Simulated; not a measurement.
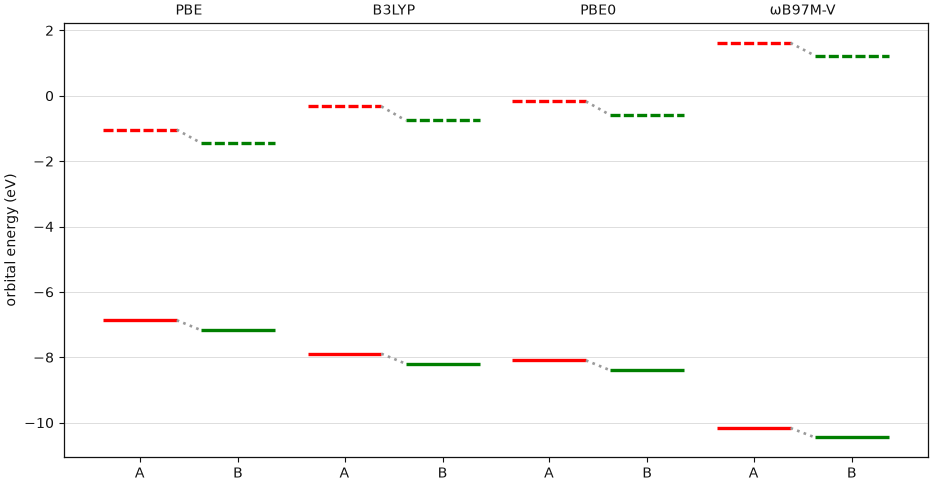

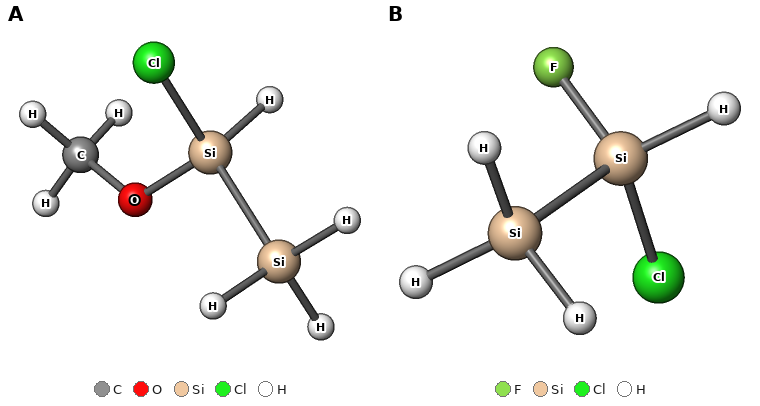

One change: A, CH₇ClOSi₂ (SMILES CO[Si@H]([SiH3])Cl), becomes B, Si₂H₄ClF (SMILES F[Si@@H]([SiH3])Cl). CH₃O (bound through O) on Si is replaced by F. HOMO (solid) and LUMO (dashed) computed in def2-TZVPP at PBE0-D4/def2-TZVP geometries, both minima by their frequencies, gas phase. Empty levels above zero depend strongly on the basis.

What does the change do to HOMO and LUMO?

PBE: the HOMO falls by 0.31 eV, the LUMO falls by 0.41 eV, and the separation goes from 5.83 to 5.72 eV. B3LYP: the HOMO falls by 0.31 eV, the LUMO falls by 0.43 eV, and the separation goes from 7.56 to 7.44 eV. PBE0: the HOMO falls by 0.31 eV, the LUMO falls by 0.42 eV, and the separation goes from 7.92 to 7.81 eV. ωB97M-V: the HOMO falls by 0.29 eV, the LUMO falls by 0.39 eV, and the separation goes from 11.78 to 11.68 eV.

Do the functionals agree on the effect?

They agree on the direction for both levels; the HOMO shift lies between −0.31 and −0.29 eV and the LUMO shift between −0.43 and −0.39 eV, while the separations themselves differ by up to 6.0 eV between functionals.

Caveats: one conformer of each flexible molecule.
